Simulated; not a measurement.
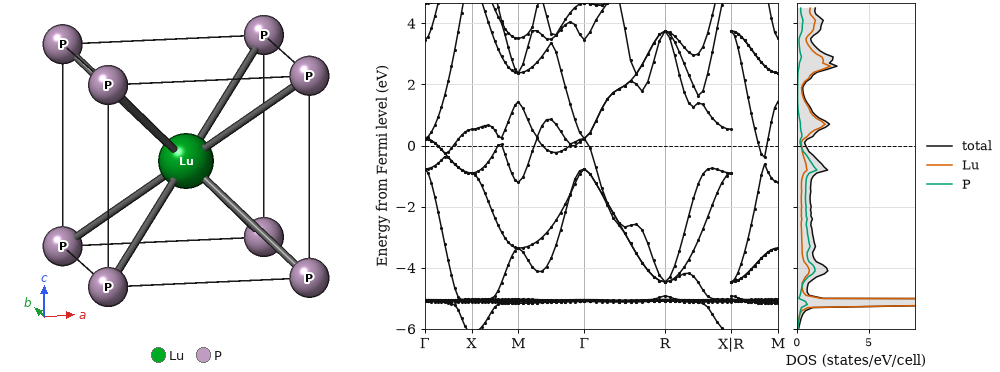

Band structure and density of states, beside the structure. Energies are counted from the Fermi level. The partial curves are projected on Löwdin-orthogonalised atomic shells.

Input of the run:

```
crystal:
  lattice:
    - [3.4000447121, 0.0, 0.0]
    - [0.0, 3.4000447121, 0.0]
    - [0.0, 0.0, 3.4000447121]
  atoms:
    - { symbol: Lu, position: [0.5, 0.5, 0.5] }
    - { symbol: P, position: [0.0, 0.0, 0.0] }
basis:
  ecutwfc: 420
kpoints:
  mp_grid: { grid: [16, 16, 16] }
  band_path:
    path:
      - [[0.0, 0.0, 0.0], [0.0, 0.5, 0.0], [0.5, 0.5, 0.0], [0.0, 0.0, 0.0], [0.5, 0.5, 0.5], [0.0, 0.5, 0.0]]
      - [[0.5, 0.5, 0.5], [0.5, 0.5, 0.0]]
    npoints: 14
hamiltonian:
  xc: pbe
scf:
  occupations: { method: gaussian, width: 0.1 }
  n_extra_bands: 6
output:
  forces: true
  stress: true
  eigenvalues: true
  populations: true
  dos: { projected: true, de: 0.02, nscf_kmesh: { grid: [20, 20, 20] } }
  bader: true
  write_density: true
  write_potential: true
  elf: true
  volumetric_format: npy
```

Command:
```bash
dft run input.yaml --threads 1 --pin off --max-ram 2560MiB --backend cpu --events-out ev --progress --plain --runs-dir out
```

**Does this material conduct, going by its bands?**

A metal: 2 bands cross the Fermi level along this path.

**Which levels at Γ lie nearest to the Fermi level?**

At Γ the nearest levels lie 0.77 eV below and 0.23 eV above the Fermi level.

**What is the density of states at the Fermi level?**

The density of states at the Fermi level is about 0.69 per eV and cell (mean within 0.25 eV), or 0.34 per atom.

**Which states dominate at the Fermi level?**

By projected weight, the states within 0.3 eV of the Fermi level are Lu (50 %) and P (50 %).

The structure is an invented one, so it need not be a known or stable phase. Spin-orbit coupling is left out, which matters for Lu.

Timing: the PBE single point behind this (2 atoms in its input) took 30 s of wall time on one thread of Arm Neoverse V1, with a peak memory of 0.42 GiB. The host was shared, so the time is rough. The program was a development build.
